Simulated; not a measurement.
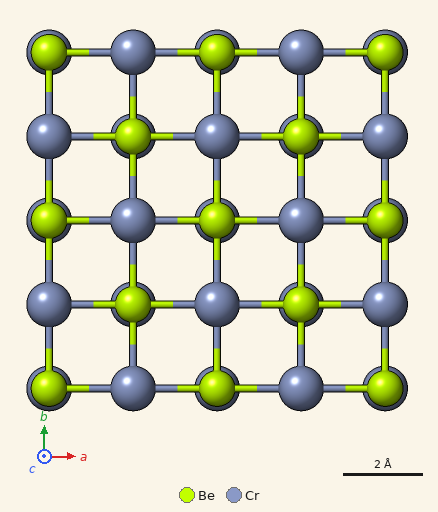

Starting structure of a crystal of BeCr (built on the rock salt_225 type) (coarse preliminary run). A ball-and-stick model of the conventional cell (4 times the calculation's cell), repeated 2 × 2 × 1 with one cell outlined, seen along the c axis. Lengths and directions refer to the drawn axes.

Case: rock salt type (Fm-3m, No. 225).

The calculation used an electronic-structure code, DFT r2SCAN, scalar-relativistic, plane waves, PAW.

The input:
```yaml
crystal:
  lattice:
    - [0.0, 2.1401942179, 2.1401942179]
    - [2.1401942179, 0.0, 2.1401942179]
    - [2.1401942179, 2.1401942179, 0.0]
  atoms:
    - { symbol: Be, position: [0.0, 0.0, 0.0] }
    - { symbol: Cr, position: [0.5, 0.5, 0.5] }
basis:
  ecutwfc: 500
kpoints:
  mp_grid: { grid: [8, 8, 8] }
hamiltonian:
  xc: r2scan
scf:
  occupations: { method: gaussian, width: 0.1 }
  lower_state_search: "off"
output:
  forces: true
  stress: true
  eigenvalues: true
relax:
  adjacent_minimum: "off"
  f_tol: 0.04
  max_steps: 70
  cell: { stress_tol: 0.4 }
```

Command:
```bash
dft run input.yaml --threads 1 --pin off --max-ram 2560MiB --backend cpu --events-out ev --progress --plain --runs-dir out
```

Question: Predict the outcome.

Answer: No atom moves by more than 0.005 Å relative to the cell. The drawn cell changes as follows: a = b = c 4.280 → 4.328 Å (+1.1 %); the volume changes by +3.4 %. Near-neighbour distances that change, for instance: Be1–Cr2 2.140 → 2.164 Å. The space group stays Fm-3m (No. 225). The energy falls by 12.3 meV per cell of the calculation in 2 accepted moves (3 points after the start). All forces vanish by symmetry, so only the cell relaxes. The pressure goes from 6.00 to 0.13 GPa. At 1 point the geometry stayed and the basis and grid were re-selected for the new cell (energy shift of 0.2 meV per cell of the calculation at most each time).

Final geometry:

```
CELL_PARAMETERS angstrom
0.00000 2.16397 2.16397
2.16397 0.00000 2.16397
2.16397 2.16397 0.00000
ATOMIC_POSITIONS crystal
Be 0.00000 0.00000 0.00000
Cr 0.50000 0.50000 0.50000
```

The end point in the same view:

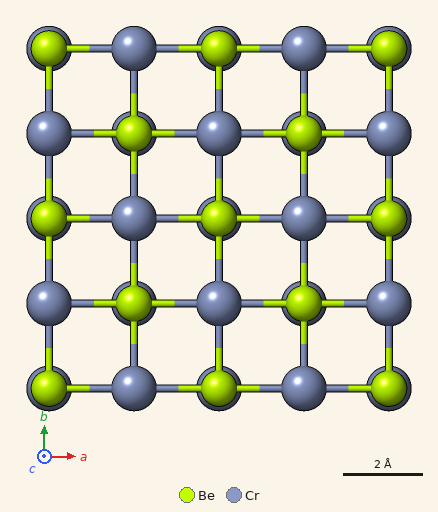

Run time: the r2SCAN cell relaxation behind this (2 atoms in its input) took 3.5 s of wall time on one thread of Intel Xeon 6975P-C (Granite Rapids), with a peak memory of 0.4 GiB. The host was shared with other jobs. The program was a development build.
